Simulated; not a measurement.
## Two runs on SiN2H5OF

System: SiN2H5OF.
Method of the first run: RKS PBE-D4/def2-TZVPP.

The geometry comes from this level: PBE0-D4/def2-TZVP. Text and figures count atoms from 1; the logs count them from 0 in places.

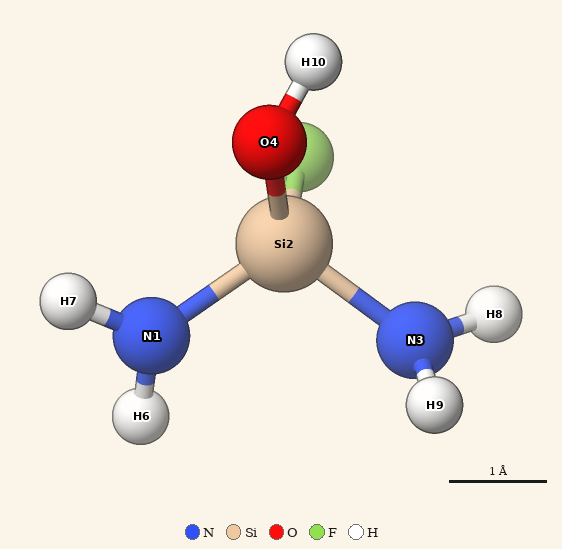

**Figure 1.** The structure (ball-and-stick view, seen at a tilt; atoms are numbered from 1 in the order of the input). Bond lengths as drawn: F–Si 1.60 Å, H–N 1.00 to 1.01 Å, H–O 0.96 Å, N–Si 1.68 to 1.69 Å and O–Si 1.64 Å.

### The input, the first run
```yaml
crystal:
  periodic: [false, false, false]
  atoms:
    - {symbol: N, position_ang: [-0.415753, 1.495419, -0.024829]}
    - {symbol: Si, position_ang: [0.063393, -0.096398, -0.298275]}
    - {symbol: N, position_ang: [-0.488663, -1.065147, 0.977805]}
    - {symbol: O, position_ang: [1.670979, 0.022602, -0.585141]}
    - {symbol: F, position_ang: [-0.553869, -0.827115, -1.586609]}
    - {symbol: H, position_ang: [-1.328326, 1.723125, 0.327296]}
    - {symbol: H, position_ang: [0.046591, 2.271965, -0.464079]}
    - {symbol: H, position_ang: [-0.741180, -2.027080, 0.831054]}
    - {symbol: H, position_ang: [-0.238858, -0.873712, 1.932481]}
    - {symbol: H, position_ang: [2.068785, -0.674859, -1.106904]}
basis:
  gaussian: {orbitals: def2-TZVPP}
hamiltonian: {xc: pbe, dispersion: d4}
output: {forces: true, orbitals: {seedname: orbitals}}
```

Hardware: 4 CPU threads, shared host.

### Output (the first run)
```
Functional definition: PBE
  parameter kappa = 0.804
  parameter beta = 0.06672455060314922
  exchange = pbe_x(kappa = kappa, mu = beta*pi^2/3)
  correlation = pbe_c(beta = beta)
1200 factors; their error is unknown
mean field evaluation 1: about -15677.4945 eV, gradient 1.2e2 eV
mean field evaluation 2: about -15623.2448 eV, gradient 1.9e2 eV
mean field evaluation 4: about -15699.2632 eV, gradient 2.0e1 eV
mean field evaluation 8: about -15699.8294 eV, gradient 7.2e-2 eV
mean field evaluation 16: about -15699.8101 eV, gradient 7.5e-5 eV
mean field -15699.81012212 eV, -576.9573802745 hartree, gradient 7.5e-5 eV, S^2 0.000000; 0 other end points of the search recorded, 0 dependent functions left out
the calculation of the forces begins
reference -15699.81016114 eV, -576.9573817085 hartree; 25, 25 occupied and 211, 211 virtual orbitals, 1200 factors
Total energy: -15700.01211898 eV, -576.9648035220 hartree
Atom 0 at    -0.415753     1.495419    -0.024829 Å, force     0.050726     0.039016     0.117159 eV/Å
Atom 1 at     0.063393    -0.096398    -0.298275 Å, force    -0.033666     0.030137     0.172197 eV/Å
Atom 2 at    -0.488663    -1.065147     0.977805 Å, force    -0.146226     0.064830     0.047570 eV/Å
Atom 3 at     1.670979     0.022602    -0.585141 Å, force     0.391678     0.398310     0.161566 eV/Å
Atom 4 at    -0.553869    -0.827115    -1.586609 Å, force    -0.281074    -0.300135    -0.530655 eV/Å
Atom 5 at    -1.328326     1.723125     0.327296 Å, force    -0.302999     0.092392     0.115757 eV/Å
Atom 6 at     0.046591     2.271965    -0.464079 Å, force     0.141779     0.276598    -0.144102 eV/Å
Atom 7 at    -0.741180    -2.027080     0.831054 Å, force    -0.084713    -0.327943    -0.032825 eV/Å
Atom 8 at    -0.238858    -0.873712     1.932481 Å, force     0.079138     0.043398     0.331430 eV/Å
Atom 9 at     2.068785    -0.674859    -1.106904 Å, force     0.185356    -0.316603    -0.238097 eV/Å
Dipole moment:    -0.002042    -0.048381     0.224566 e Å
```

The input of the second run differs as follows (lines with − go, lines with + come):
```diff
-hamiltonian: {xc: pbe, dispersion: d4}
+hamiltonian: {xc: r2scan, dispersion: d4}
```

What does this change do to the results?

The total energies belong to different models, so their difference says nothing on which is more stable or more accurate. The largest force goes from 0.671 to 0.079 eV/Å. The HOMO goes from −6.13 to −6.46 eV. The LUMO goes from −0.10 to 0.64 eV.

### Output (the second run)
```
Functional definition: r2SCAN
  parameter k0 = 0.174
  parameter k1 = 0.065
  parameter a1 = 4.9479
  exchange = r2scan_x(k0 = k0, k1 = k1, a1 = a1)
  correlation = r2scan_c
1200 factors; their error is unknown
mean field evaluation 1: about -15689.4489 eV, gradient 1.1e2 eV
mean field evaluation 2: about -15662.2796 eV, gradient 1.5e2 eV
mean field evaluation 4: about -15707.8940 eV, gradient 1.1e1 eV
mean field evaluation 8: about -15708.0703 eV, gradient 2.5e-1 eV
mean field evaluation 16: about -15708.0495 eV, gradient 2.8e-4 eV
mean field -15708.04953535 eV, -577.2601731257 hartree, gradient 2.7e-5 eV, S^2 0.000000; 0 other end points of the search recorded, 0 dependent functions left out
the calculation of the forces begins
reference -15708.04954650 eV, -577.2601735353 hartree; 25, 25 occupied and 211, 211 virtual orbitals, 1200 factors
Total energy: -15708.09791967 eV, -577.2619512168 hartree
Atom 0 at    -0.415753     1.495419    -0.024829 Å, force     0.018346    -0.014303     0.024751 eV/Å
Atom 1 at     0.063393    -0.096398    -0.298275 Å, force    -0.009022    -0.024639    -0.004628 eV/Å
Atom 2 at    -0.488663    -1.065147     0.977805 Å, force    -0.028476     0.032830    -0.008529 eV/Å
Atom 3 at     1.670979     0.022602    -0.585141 Å, force     0.066238     0.043851    -0.000101 eV/Å
Atom 4 at    -0.553869    -0.827115    -1.586609 Å, force    -0.033517    -0.030737    -0.045379 eV/Å
Atom 5 at    -1.328326     1.723125     0.327296 Å, force    -0.007955     0.033799    -0.005905 eV/Å
Atom 6 at     0.046591     2.271965    -0.464079 Å, force    -0.016876     0.029702    -0.001792 eV/Å
Atom 7 at    -0.741180    -2.027080     0.831054 Å, force     0.004936    -0.022763     0.024464 eV/Å
Atom 8 at    -0.238858    -0.873712     1.932481 Å, force    -0.003046    -0.029859     0.026742 eV/Å
Atom 9 at     2.068785    -0.674859    -1.106904 Å, force     0.009373    -0.017883    -0.009623 eV/Å
Dipole moment:    -0.000310    -0.053707     0.224215 e Å
```

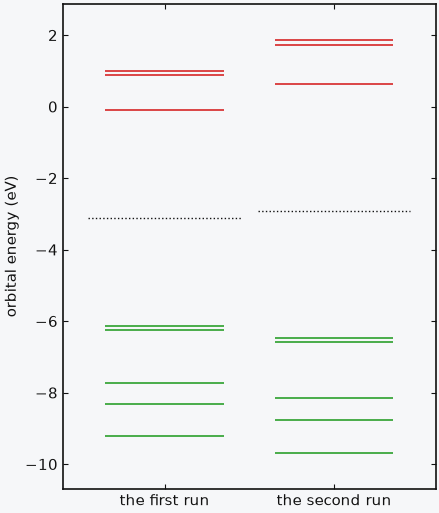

**Figure 2.** The five highest filled and three lowest empty orbital energies of the two runs; the dotted lines part filled from empty levels. The HOMO–LUMO gap is 6.03 eV in the first run and 7.10 eV in the second run.

### The two runs side by side

```csv
quantity,the first run,the second run
outcome,converged,converged
total energy (hartree),−576.964804,−577.261951
HOMO (eV),−6.13,−6.46
LUMO (eV),−0.10,0.64
dipole moment (D),1.10,1.11
largest force (eV/Å),0.671,0.079
basis functions,236,236
wall time (shared host),1.6 s,2.6 s
```
